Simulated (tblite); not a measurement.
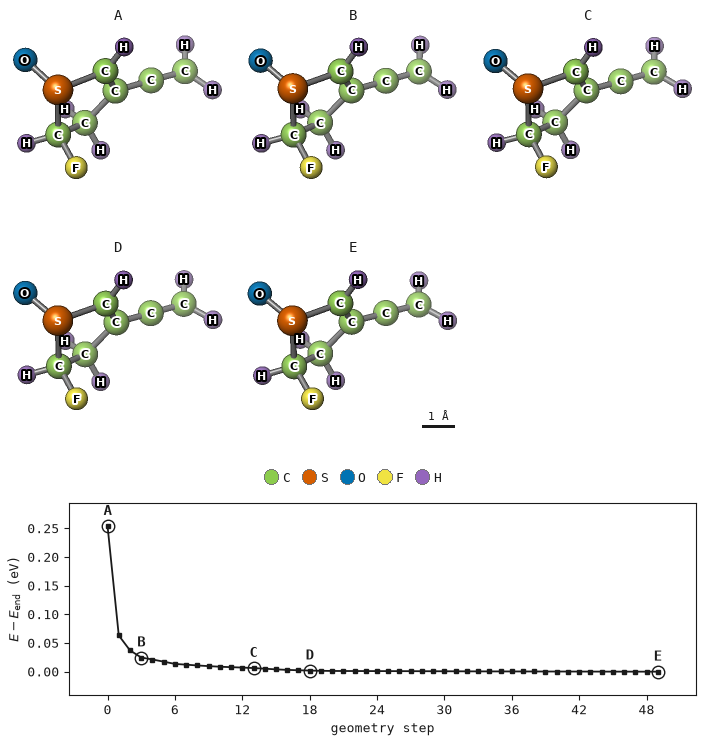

Frames of a relaxation of C$_{6}$H$_{6}$FOS (multiplicity 2), marked on the history of the run. The picture is a ball-and-stick view, seen at a tilt.

Computed with tblite, GFN2-xTB geometry optimisation, gas phase. 

Question: What happens along the run?

Answer: After 49 geometry steps the energy has fallen by 0.254 eV. An H atom moves most after the best rigid fit: 0.17 Å. Largest moves by element: H 0.17 Å, C 0.06 Å, O 0.06 Å, S 0.05 Å, F 0.05 Å. Some distances before and after: C–C 1.406 → 1.343 Å, C–S 1.827 → 1.887 Å, O–S 1.511 → 1.468 Å, C–C 1.346 → 1.381 Å. Among the angles between lasting bonds that change: H–C–H 119.7° → 115.2°, S–C–H 123.8° → 120.0°, C–C–C 122.1° → 125.2°. Cost: 0.42 s on 1 thread of AMD EPYC 7B13, on a shared host. From step 0 to 3: the S atom moves most (0.05 Å), energy −0.229 eV. From step 3 to 13: an H atom moves most (0.05 Å), energy −0.018 eV. From step 13 to 18: an H atom moves most (0.07 Å), energy −0.004 eV. From step 18 to 49: an H atom moves most (0.04 Å), energy −0.002 eV.

```tsv
step	E − E(0), eV
0	0.0000
1	-0.1909
2	-0.2170
3	-0.2294
4	-0.2329
5	-0.2366
6	-0.2406
7	-0.2419
8	-0.2433
9	-0.2444
10	-0.2455
12	-0.2470
14	-0.2489
16	-0.2510
18	-0.2522
20	-0.2529
22	-0.2530
24	-0.2531
26	-0.2532
28	-0.2533
31	-0.2535
33	-0.2536
35	-0.2537
37	-0.2538
39	-0.2538
41	-0.2539
43	-0.2540
45	-0.2540
47	-0.2541
49	-0.2541
```
